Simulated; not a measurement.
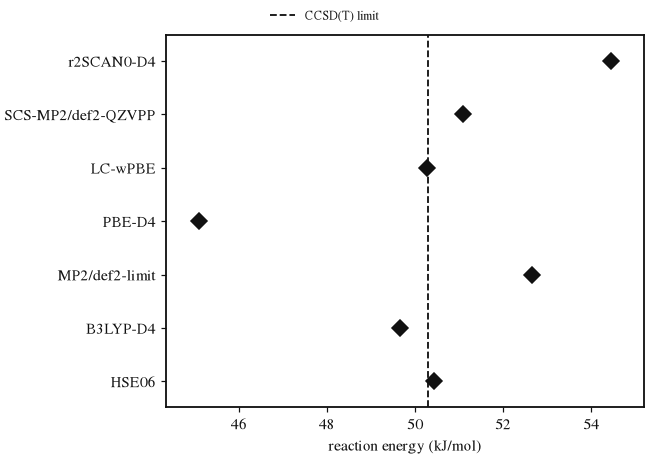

Electronic reaction energy of Sb₂H₃F ([F][SbH][SbH2]) + SiNH₅SO (N[SiH](O)S) → SbH₂SF ([F][SbH][SH]) + SiSbNH₆O (N[SiH](O)[SbH2]) (SMILES in brackets) at several levels (functionals in def2-TZVPP unless a basis is named), isolated molecules at PBE0-D4 triple-zeta geometries, minima by their frequencies, no zero-point or thermal terms. The line is frozen-core CCSD(T) at the basis limit (MP2 extrapolated from triple and quadruple zeta, plus CCSD(T) less MP2 in a smaller set). No dispersion term is added to LC-wPBE and HSE06. The distance of SCS-MP2/def2-QZVPP to the limit includes basis error. Core potentials past Kr.

**What range do the values span, the line included?**

From 45.1 kJ/mol (PBE-D4) to 54.4 kJ/mol (r2SCAN0-D4).

**Which level comes closest to the line (CCSD(T) limit), and which misses most?**

Closest LC-wPBE (50.3 kJ/mol), against 50.3 kJ/mol; farthest PBE-D4 (45.1 kJ/mol).

Known limits of this run: outer-core shells are correlated without core-valence functions, which makes the correlated values less sure; spin-orbit coupling is left out, and with Sb it can shift these values.
